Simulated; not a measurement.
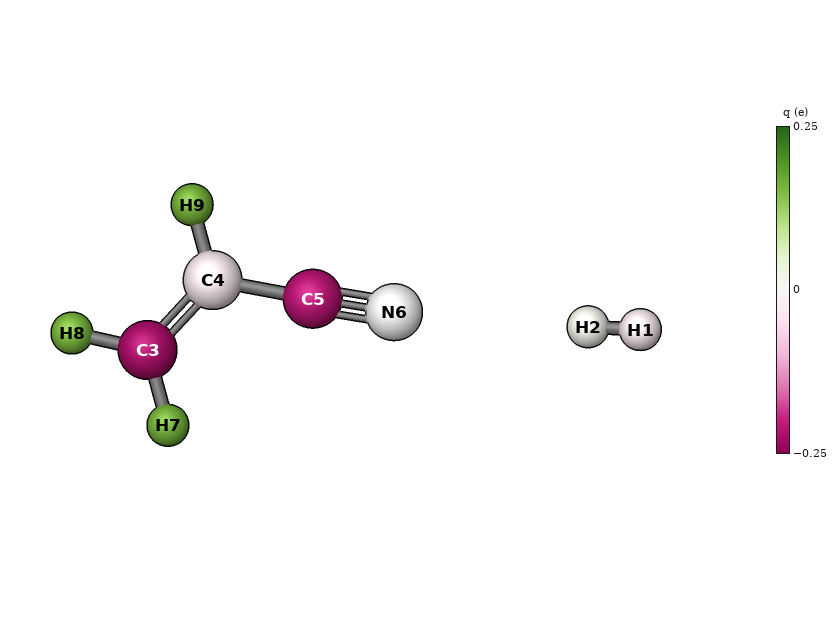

Atoms are coloured by their Mulliken charges. The computed structure is the end point of a PBE0-D4/def2-TZVP optimisation. Level of theory: RKS PBE0-D4/def2-TZVP.

### Which atom carries the highest charge (most positive or least negative)?

H7, H9 (0.16 e).

### And the lowest?

C3 (−0.22 e).

Give the Mulliken charges atom by atom.

| atom | value (e) |
| --- | --- |
| H1 | −0.03 |
| H2 | 0.02 |
| C3 | −0.22 |
| C4 | −0.03 |
| C5 | −0.21 |
| N6 | 0.00 |
| H7 | 0.16 |
| H8 | 0.15 |
| H9 | 0.16 |

Mulliken values depend strongly on the basis set and can even reverse the polarity of a bond.

Time and hardware: the PBE0-D4/def2-TZVP vibrational analysis behind this (9 atoms in its input) took 25 s (wall time) on 4 threads of Intel Xeon 6975P-C. The host was shared with other jobs. The program was a development build.
